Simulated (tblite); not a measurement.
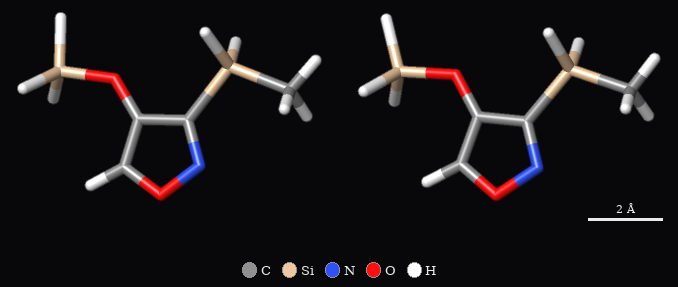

Two geometries of C$_{4}$H$_{9}$NO$_{2}$Si$_{2}$, drawn at one scale. One is the start of a relaxation, the other its converged end. A stick model, seen at a tilt.

These are results of GFN2-xTB geometry optimisation, gas phase (tblite 0.8.0), not measurements. 

Question: Which of the two is the end point?

Answer: The left one is the relaxed one. The energy falls by 5.26 kcal/mol in 56 geometry steps. The largest move after the best rigid fit is that of an H atom, 0.39 Å. Largest moves by element: H 0.39 Å, O 0.12 Å, C 0.10 Å, Si 0.09 Å, N 0.06 Å. Among the contacts that change: H–Si 1.489 → 1.452 Å, N–O 1.391 → 1.355 Å, O–Si 1.659 → 1.630 Å, C–O 1.365 → 1.342 Å. Among the angles between lasting bonds that change: O–Si–H 109.7° → 98.3°, C–O–Si 124.2° → 131.0°, H–Si–H 109.2° → 114.4°.

Run time: the GFN2-xTB geometry optimisation behind this (18 atoms in its input) took 0.83 s of wall time on one thread of Arm Neoverse N1, with a peak memory of 0.18 GiB. The host was shared with other jobs.
